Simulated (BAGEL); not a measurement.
**ROHF/6-31G(d) (density fitting with qzvpp-jkfit, spherical functions) run of SiH3O (SMILES [O][SiH3])**

Aim: the energy change on altering one bond length of SiH3O at ROHF/6-31G* (density fitting with qzvpp-jkfit, spherical functions), from 2 runs. 

The results are computed with BAGEL 1.2.2.

2 further runs of the same task are left out: 1 that didn't finish, 1 set aside as unsound or not needed.

## (1) Starting point

SiH3O has 5 atoms, charge 0, and is taken as a doublet. As SMILES, `[O][SiH3]`. Geometry: relaxed at GFN2-xTB.

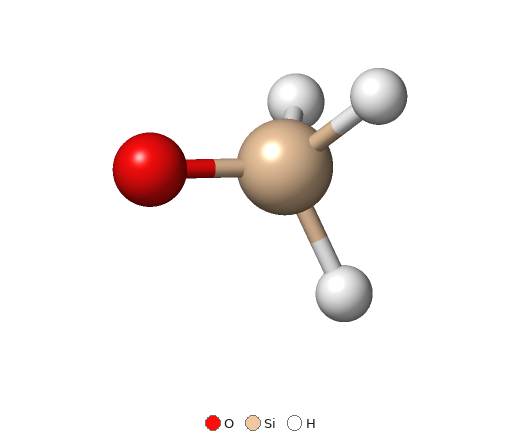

The structure, seen from a chosen angle (oxygen red, silicon light orange, hydrogen white).

## (2) A single-point energy at ROHF/6-31G(d) (density fitting with qzvpp-jkfit, spherical functions)

Input file input.json:

```json
{ "bagel": [

{
  "title": "molecule",
  "basis": "6-31gs.json",
  "df_basis": "qzvpp-jkfit",
  "angstrom": true,
  "geometry": [
    { "atom": "O", "xyz": [      -1.416610,       0.267850,       0.690210 ] },
    { "atom": "Si", "xyz": [      -0.065850,       0.007840,       0.019870 ] },
    { "atom": "H", "xyz": [      -0.120650,      -0.242400,      -1.447490 ] },
    { "atom": "H", "xyz": [       0.685890,      -1.159260,       0.572930 ] },
    { "atom": "H", "xyz": [       0.917210,       1.125960,       0.164480 ] }
  ]
},

{ "title": "rohf", "charge": 0, "nopen": 1 },

{ "title": "print", "file": "orbitals.molden", "orbitals": true }

]}
```

The basis set 6-31G* is read from a file made from the Basis Set Exchange's data (not shown).

Run with:

```sh
$ BAGEL_NUM_THREADS=1 BAGEL input.json > input.out
```

Standard output, shortened:

```text
* using 1 threads per process

  ===============================================================
  ===============================================================

  *** Geometry ***

  { "atom" : "O", "xyz" : [     -2.677005,      0.506163,      1.304308 ] },
  { "atom" : "Si", "xyz" : [     -0.124438,      0.014815,      0.037549 ] },
  { "atom" : "H", "xyz" : [     -0.227995,     -0.458070,     -2.735360 ] },
  { "atom" : "H", "xyz" : [      1.296144,     -2.190684,      1.082681 ] },
  { "atom" : "H", "xyz" : [      1.733276,      2.127756,      0.310822 ] },

  Number of auxiliary basis functions:      259

  Since a DF basis is specified, we compute 2- and 3-index integrals:
    o Being stored without compression. Storage requirement is 0.003 GB

  Number of basis functions:       38
  Number of electrons      :       25

    * METHOD: MOLECULE                             0.08

  *** Open-shell HF ***

  === Nuclear Repulsion ===
    59.2808867397

      * DIIS with orbital gradients will be used.

  === ROHF iteration (6-31gs.json) ===
      0       -365.06332336          0.09195013           0.02
      1       -365.04601693          0.10681512           0.02
      2       -365.09513722          0.09677601           0.02
      3       -365.43073695          0.01208313           0.02
      4       -365.45330948          0.00860065           0.02
      5       -365.46704264          0.00395658           0.02
      6       -365.46999272          0.00124477           0.02
      7       -365.46990575          0.00016689           0.02
      8       -365.47001351          0.00005889           0.02
      9       -365.47002190          0.00002003           0.02
     10       -365.47001508          0.00000434           0.02
     11       -365.47001649          0.00000230           0.02
     12       -365.47001674          0.00000199           0.02
     13       -365.47001681          0.00000136           0.02
     14       -365.47001672          0.00000076           0.02
     15       -365.47001674          0.00000063           0.02
     16       -365.47001676          0.00000061           0.02
     17       -365.47001675          0.00000061           0.02
     18       -365.47001675          0.00000061           0.02
     19       -365.47001675          0.00000064           0.02
     20       -365.47001675          0.00000061           0.02
     21       -365.47001675          0.00000063           0.02
     22       -365.47001675          0.00000065           0.02
     23       -365.47001676          0.00000068           0.02
     24       -365.47001676          0.00000070           0.02
     25       -365.47001676          0.00000085           0.02
     26       -365.47001675          0.00000059           0.02
[... 13 lines of this table left out ...]
     40       -365.47001682          0.00000037           0.02
     41       -365.47001682          0.00000031           0.02
     42       -365.47001682          0.00000033           0.02
     43       -365.47001682          0.00000025           0.02
     44       -365.47001682          0.00000053           0.02
     45       -365.47001681          0.00000056           0.02
     46       -365.47001682          0.00000017           0.02
     47       -365.47001681          0.00000068           0.02
     48       -365.47001682          0.00000020           0.02
     49       -365.47001682          0.00000006           0.02
     50       -365.47001682          0.00000002           0.02
     51       -365.47001682          0.00000002           0.02
     52       -365.47001682          0.00000001           0.02
    * SCF iteration converged.

    * S^2 (ROHF) is 0.7500

    * Permanent dipole moment:
           (   -0.186427,     0.022381,     0.059117) a.u.

    * METHOD: ROHF                                 1.01

    * METHOD: PRINT                                0.01

  ===============================================================
```

Run time: 1.3 s. Hardware: 1 thread of Arm Neoverse N1, shared host; peak memory 0.081 GiB.

## (3) The distorted shape

Input file input.json:

```json
{ "bagel" : [

{
  "title" : "molecule",
  "basis" : "6-31gs.json",
  "df_basis" : "qzvpp-jkfit",
  "angstrom" : true,
  "geometry" : [
    { "atom" : "O", "xyz" : [   -2.318702,    1.668377,    0.026535 ] },
    { "atom" : "Si", "xyz" : [   -0.967942,    1.408367,   -0.643805 ] },
    { "atom" : "H", "xyz" : [   -1.022742,    1.158127,   -2.111165 ] },
    { "atom" : "H", "xyz" : [    0.685890,   -1.159260,    0.572930 ] },
    { "atom" : "H", "xyz" : [    0.015118,    2.526487,   -0.499195 ] }
  ]
},
{ "title" : "rohf", "nopen" : 1 },
{ "title" : "print", "file" : "orbitals.molden", "orbitals" : true }

]}
```

The basis set 6-31G* is read from a file made from the Basis Set Exchange's data (not shown).

Run with:

```sh
$ BAGEL_NUM_THREADS=1 BAGEL input.json > input.out
```

Standard output:

```text
* using 1 threads per process

  ===============================================================
  ===============================================================

  *** Geometry ***

  { "atom" : "O", "xyz" : [     -4.381712,      3.152776,      0.050144 ] },
  { "atom" : "Si", "xyz" : [     -1.829145,      2.661428,     -1.216615 ] },
  { "atom" : "H", "xyz" : [     -1.932702,      2.188543,     -3.989524 ] },
  { "atom" : "H", "xyz" : [      1.296144,     -2.190684,      1.082681 ] },
  { "atom" : "H", "xyz" : [      0.028569,      4.774368,     -0.943342 ] },

  Number of auxiliary basis functions:      259

  Since a DF basis is specified, we compute 2- and 3-index integrals:
    o Being stored without compression. Storage requirement is 0.003 GB

  Number of basis functions:       38
  Number of electrons      :       25

    * METHOD: MOLECULE                             0.08

  *** Open-shell HF ***

  === Nuclear Repulsion ===
    55.7489395566

      * DIIS with orbital gradients will be used.

  === ROHF iteration (6-31gs.json) ===
      0       -365.05727205          0.09414121           0.02
      1       -364.98328529          0.11763056           0.02
      2       -365.05603489          0.10383562           0.02
      3       -365.37320994          0.00520354           0.02
      4       -365.37450606          0.00129184           0.02
      5       -365.37462495          0.00028900           0.02
      6       -365.37463550          0.00013341           0.02
      7       -365.37463787          0.00005637           0.02
      8       -365.37463831          0.00001048           0.02
      9       -365.37463827          0.00000692           0.02
     10       -365.37463828          0.00000162           0.02
     11       -365.37463827          0.00000048           0.02
     12       -365.37463827          0.00000020           0.02
     13       -365.37463827          0.00000009           0.02
     14       -365.37463827          0.00000003           0.02
     15       -365.37463827          0.00000001           0.02
     16       -365.37463827          0.00000001           0.02
    * SCF iteration converged.

    * S^2 (ROHF) is 0.7500

    * Permanent dipole moment:
           (   -1.599702,     0.694755,     0.480065) a.u.

    * METHOD: ROHF                                 0.37

    * METHOD: PRINT                                0.01

  ===============================================================
```

It took 0.62 s on 1 thread of Arm Neoverse N1, shared host; peak memory 0.081 GiB.

## (4) Results

At ROHF/6-31G* (density fitting with qzvpp-jkfit, spherical functions):

| quantity | value |
| --- | --- |
| first shape: total energy | -365.47002 Eh |
| first shape: dipole moment | 0.50 D |
| first shape: ⟨S²⟩ | 0.750 |
| distorted shape: total energy | -365.37464 Eh |
| distorted shape: dipole moment | 4.60 D |
| distorted shape: ⟨S²⟩ | 0.750 |
| energy change with the Si2–H4 bond stretched from 1.494 to 3.288 Å | 2.595 eV |

In words: With the Si2–H4 bond stretched from 1.494 to 3.288 Å the energy rises by 2.60 eV (60 kcal/mol). The first shape isn't relaxed at this level, so the change isn't measured from a minimum.
